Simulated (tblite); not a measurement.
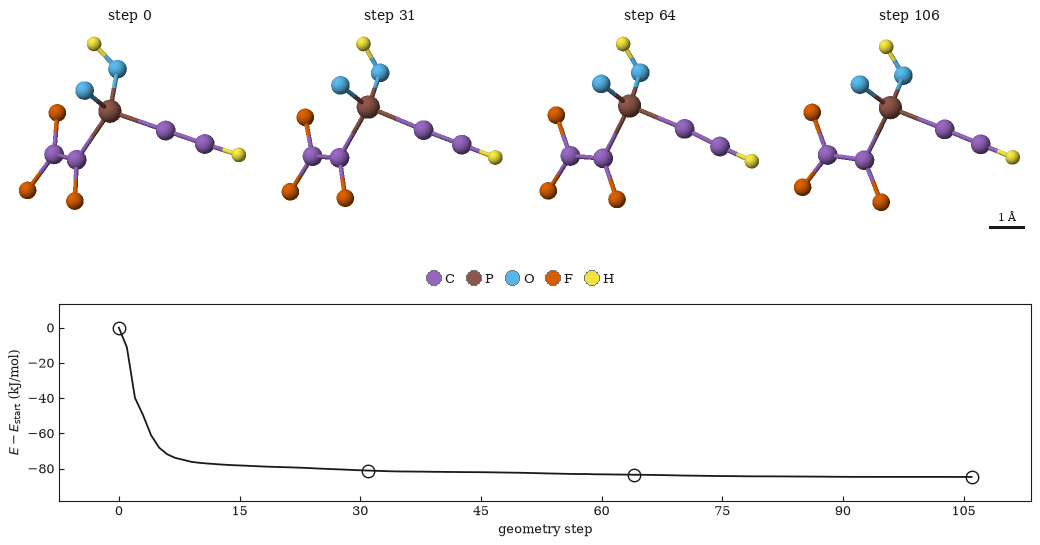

Frames of a relaxation of C4H2F3O2P, marked on the history of the run. The picture is a ball-and-stick view, seen at a tilt.

Method: GFN2-xTB geometry optimisation, gas phase (tblite 0.8.0). 

What happens along the run?

Answer. The energy falls by 84.8 kJ/mol in 106 geometry steps. The atom that moves furthest after the best rigid fit is an F atom (0.93 Å). By element the largest moves are F 0.93 Å, H 0.37 Å, O 0.33 Å, C 0.29 Å, P 0.11 Å. Among the contacts that change: O–P 1.675 → 1.594 Å, C–F 1.387 → 1.318 Å, O–P 1.514 → 1.459 Å, C–P 1.791 → 1.841 Å. Bond angles that change, for instance: O–P–C 113.3° → 103.7°, F–C–F 120.6° → 111.1°, C–C–F 121.0° → 128.9°. Among other motions, groups turn about C–P by about 35°. From step 0 to 31: an F atom moves most (0.37 Å), energy −81.1 kJ/mol. From step 31 to 64: an F atom moves most (0.41 Å), energy −2.36 kJ/mol. From step 64 to 106: an F atom moves most (0.31 Å), energy −1.27 kJ/mol.

Timing: the GFN2-xTB geometry optimisation behind this (12 atoms in its input) needed 0.7 s of wall time on one thread of Arm Neoverse V1, with a peak memory of 0.18 GiB. The host was shared with other jobs, which can slow a run.
